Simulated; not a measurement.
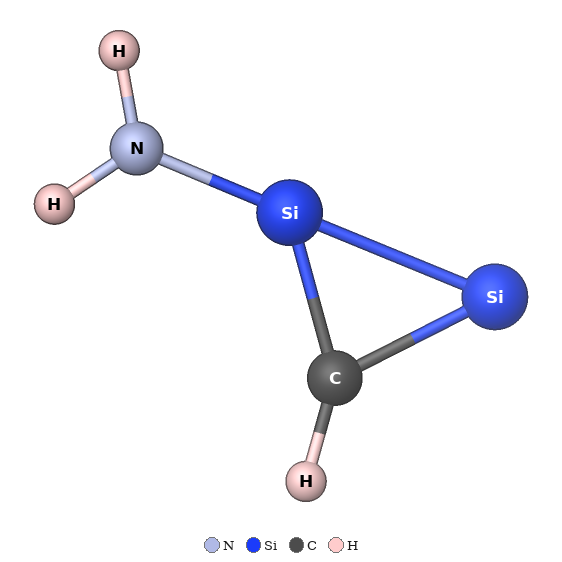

All atoms lie in one plane, which faces the viewer. The computed structure is the end point of a PBE0-D4/def2-TZVP optimisation. No frequency run is at hand to confirm it as a minimum.

### Which symmetry elements does this geometry have?

It has 1 mirror plane, so the point group is Cs. The group has 2 operations. The geometry is achiral, and symmetry allows a dipole moment.

Time and hardware: the PBE0-D4/def2-TZVP run behind this (7 atoms in its input) took 27 s on 2 threads of Arm Neoverse V1. The host was shared, and the program was a development build.
